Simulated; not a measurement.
```sh
dft run in.yaml --threads 2 --pin off --events-out ev --progress --plain --max-ram 4352MiB
```

```yaml
crystal:
  periodic: [false, false, false]
  atoms:
    - {symbol: Cl, position_ang: [2.308721, -0.238478, -3.703530]}
    - {symbol: Si, position_ang: [-0.480690, -0.889728, 0.259324]}
    - {symbol: C, position_ang: [0.463639, 0.061527, -0.759204]}
    - {symbol: Br, position_ang: [1.443570, 0.976132, -1.847823]}
basis:
  gaussian: {orbitals: def2-TZVPP}
hamiltonian: {xc: {name: B3LYP}, dispersion: d4}
```

What structure does this define?

Formula CBrClSi. This geometry has Cs symmetry. All atoms lie on one plane. Coordination: 1 C linear; 1 Br bent.

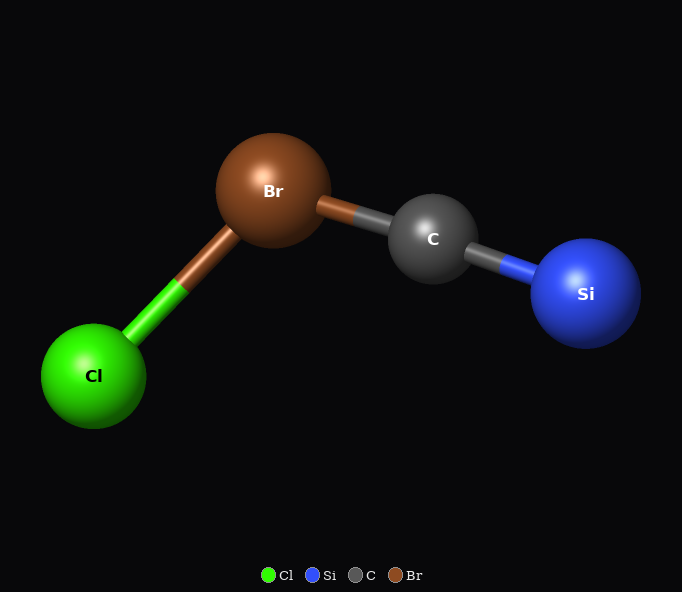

Time and hardware: the B3LYP-D4/def2-TZVPP run behind this (4 atoms in its input) took 4 s on 2 threads of Arm Neoverse V1. The host was shared, so the time is rough. The program was a development build.
